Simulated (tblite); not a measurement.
# C$_{6}$H$_{7}$BF (charge +1): saddle-point search

- system: C$_{6}$H$_{7}$BF, charge +1
- method: GFN2-xTB saddle search (eigenvector following) and harmonic vibrations, gas phase (tblite 0.8.0)

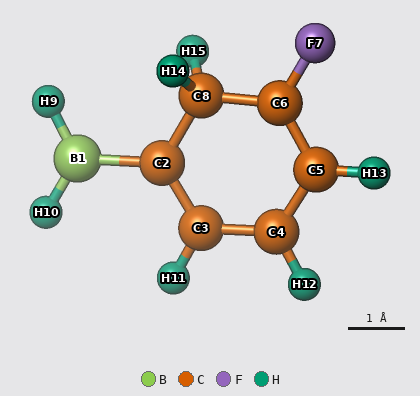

**Figure 1.** The starting structure (ball-and-stick view, seen at a tilt; atoms are numbered from 1 in the order of the input). Bond lengths as drawn: B–C 1.58 Å, B–H 1.16 Å, C–C 1.38 to 1.47 Å, C–F 1.31 Å and C–H 1.08 to 1.10 Å.

Input file:
```
{"job": {"xc": "GFN2-xTB", "basis": "xTB", "kind": "saddle"}, "charge": 1, "multiplicity": 1}
B     -2.021785     0.230420    -1.384708
C     -0.710522     0.174500    -0.510069
C      0.072501     1.286158    -0.284939
C      1.239055     1.227793     0.492591
C      1.667778     0.046009     1.089080
C      0.915075    -1.090590     0.901311
F      1.268764    -2.221609     1.458212
C     -0.297680    -1.106948     0.090745
H     -2.672387    -0.727824    -1.492508
H     -2.309981     1.226163    -1.909057
H     -0.219223     2.234705    -0.711829
H      1.828413     2.124397     0.625916
H      2.571663     0.010421     1.680357
H     -0.198088    -1.865522    -0.706498
H     -1.133584    -1.548075     0.661397
```

The first line tells a small driver script what to run in tblite; the rest is the geometry in Å.

Run on 1 CPU thread, shared host.

Launch command:
```bash
OMP_NUM_THREADS=1 python <driver script> task.json out
```

What the program printed:
```
step      E/eV     max force
  0    -595.31818   0.0539
  1    -595.31908   0.0369
  2    -595.31916   0.0081
  3    -595.31915   0.0010
lowest wavenumbers (cm-1): -209.6 137.5 163.6 255.9 300.9 403.4
```

Trajectory as extended XYZ (Å, eV, eV/Å), 4 frames, from step=0 to step=3:
```
15
Properties=species:S:1:pos:R:3:forces:R:3 step=0 energy=-595.31818
B    -2.0218    0.2304   -1.3847    0.0270  -0.0070   0.0020
C    -0.7105    0.1745   -0.5101   -0.0230  -0.0160  -0.0090
C     0.0725    1.2862   -0.2849   -0.0220   0.0200   0.0450
C     1.2391    1.2278    0.4926    0.0180  -0.0240  -0.0330
C     1.6678    0.0460    1.0891    0.0290   0.0130  -0.0300
C     0.9151   -1.0906    0.9013   -0.0230  -0.0010   0.0270
F     1.2688   -2.2216    1.4582    0.0160   0.0050  -0.0250
C    -0.2977   -1.1069    0.0907    0.0080   0.0050  -0.0060
H    -2.6724   -0.7278   -1.4925   -0.0110   0.0010   0.0040
H    -2.3100    1.2262   -1.9091   -0.0020   0.0020  -0.0040
H    -0.2192    2.2347   -0.7118    0.0200  -0.0080  -0.0120
H     1.8284    2.1244    0.6259   -0.0010   0.0180   0.0210
H     2.5717    0.0104    1.6804   -0.0260   0.0010   0.0210
H    -0.1981   -1.8655   -0.7065   -0.0070  -0.0230  -0.0110
H    -1.1336   -1.5481    0.6614   -0.0030   0.0150   0.0110
15
Properties=species:S:1:pos:R:3:forces:R:3 step=1 energy=-595.31908
B    -2.0175    0.2282   -1.3906   -0.0190   0.0040  -0.0140
C    -0.7088    0.1735   -0.5130   -0.0040  -0.0030  -0.0020
C     0.0762    1.2846   -0.2899    0.0010   0.0030   0.0000
C     1.2400    1.2282    0.4919    0.0000   0.0030  -0.0010
C     1.6690    0.0464    1.0872    0.0000  -0.0020   0.0010
C     0.9191   -1.0917    0.8945    0.0000  -0.0040   0.0020
F     1.2849   -2.2264    1.4359   -0.0020   0.0050  -0.0030
C    -0.3009   -1.1060    0.0951   -0.0110  -0.0180  -0.0020
H    -2.6400   -0.7444   -1.5433    0.0150   0.0310   0.0020
H    -2.3363    1.2395   -1.8690    0.0060  -0.0340   0.0130
H    -0.2074    2.2307   -0.7273    0.0010  -0.0020   0.0010
H     1.8219    2.1285    0.6372   -0.0020  -0.0020  -0.0010
H     2.5666    0.0113    1.6876   -0.0010   0.0000  -0.0010
H    -0.2305   -1.8846   -0.6867    0.0000   0.0140   0.0140
H    -1.1365   -1.5179    0.6905    0.0150   0.0070  -0.0090
15
Properties=species:S:1:pos:R:3:forces:R:3 step=2 energy=-595.31916
B    -2.0181    0.2286   -1.3897   -0.0040   0.0020  -0.0030
C    -0.7089    0.1733   -0.5130   -0.0010   0.0010  -0.0010
C     0.0769    1.2841   -0.2912    0.0000   0.0000   0.0000
C     1.2406    1.2277    0.4907    0.0000   0.0000  -0.0010
C     1.6687    0.0464    1.0875    0.0000   0.0000   0.0000
C     0.9183   -1.0915    0.8958    0.0010   0.0020   0.0000
F     1.2831   -2.2256    1.4384    0.0000  -0.0010   0.0010
C    -0.3011   -1.1061    0.0954    0.0010   0.0030   0.0000
H    -2.6377   -0.7438   -1.5471    0.0030   0.0060  -0.0010
H    -2.3406    1.2401   -1.8625    0.0010  -0.0070   0.0040
H    -0.2062    2.2299   -0.7293    0.0000   0.0000   0.0000
H     1.8229    2.1278    0.6353    0.0000   0.0000   0.0000
H     2.5658    0.0115    1.6886    0.0000   0.0000   0.0000
H    -0.2277   -1.8825   -0.6872    0.0000  -0.0030  -0.0030
H    -1.1362   -1.5199    0.6885   -0.0020  -0.0010   0.0020
15
Properties=species:S:1:pos:R:3:forces:R:3 step=3 energy=-595.31915
B    -2.0180    0.2286   -1.3898    0.0010   0.0000   0.0000
C    -0.7088    0.1732   -0.5131    0.0000   0.0000   0.0000
C     0.0766    1.2842   -0.2907    0.0000   0.0000   0.0000
C     1.2403    1.2279    0.4913    0.0000   0.0000   0.0000
C     1.6686    0.0464    1.0876    0.0000   0.0000   0.0000
C     0.9187   -1.0916    0.8953    0.0000   0.0000   0.0000
F     1.2839   -2.2259    1.4373    0.0000   0.0000   0.0000
C    -0.3008   -1.1062    0.0950    0.0000   0.0000   0.0000
H    -2.6401   -0.7424   -1.5436    0.0000  -0.0010   0.0000
H    -2.3379    1.2387   -1.8664    0.0000   0.0010   0.0000
H    -0.2067    2.2301   -0.7286    0.0000   0.0000   0.0000
H     1.8223    2.1281    0.6360    0.0000   0.0000   0.0000
H     2.5658    0.0116    1.6886    0.0000   0.0000   0.0000
H    -0.2279   -1.8831   -0.6874    0.0000  -0.0010   0.0000
H    -1.1360   -1.5196    0.6886    0.0000   0.0000   0.0000
```

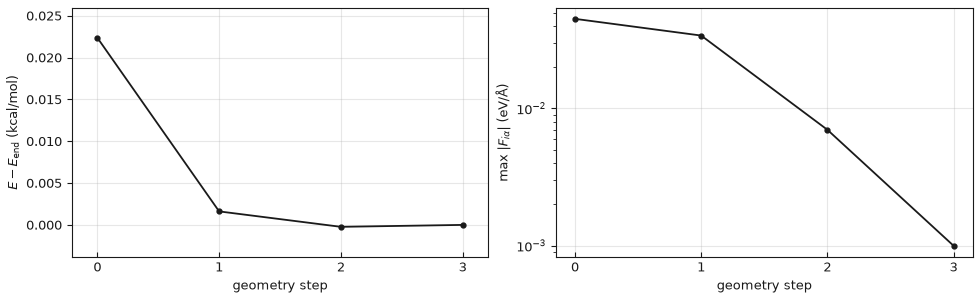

**Figure 2.** Progress of the saddle-point search, step by step (steps are counted from 0).

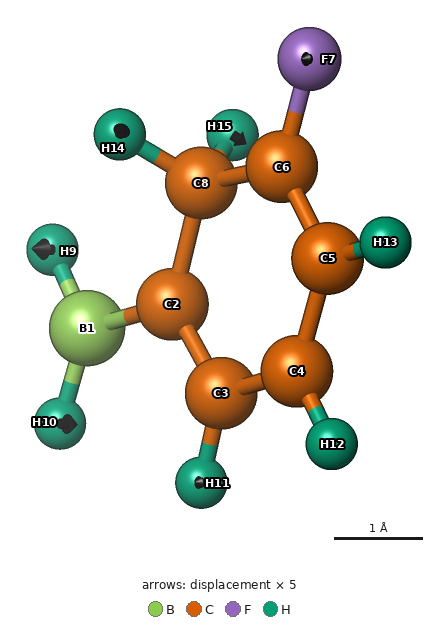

**Figure 3.** The starting structure with the displacements as black arrows, magnified 5 times (ball-and-stick view, seen at a tilt). The two geometries are laid on each other by the best rigid fit. After 3 geometry steps the energy has fallen by 0.02 kcal/mol. Largest force component: 0.045 eV/Å at the start, 0.001 eV/Å at the end. H9 moves most after the best rigid fit: 0.062 Å. Largest moves by element: H 0.062 Å, F 0.026 Å, C 0.007 Å, B 0.007 Å. (Atoms are counted from 1 in the order of the input.)

Key numbers:

- outcome: converged
- total energy: −595.3192 eV
- point group: Cs
- wall time: 6.2 s
- peak memory: 0.18 GiB

Hardware used: one thread of Intel Xeon at 2.5 GHz. The machine was shared with other jobs.
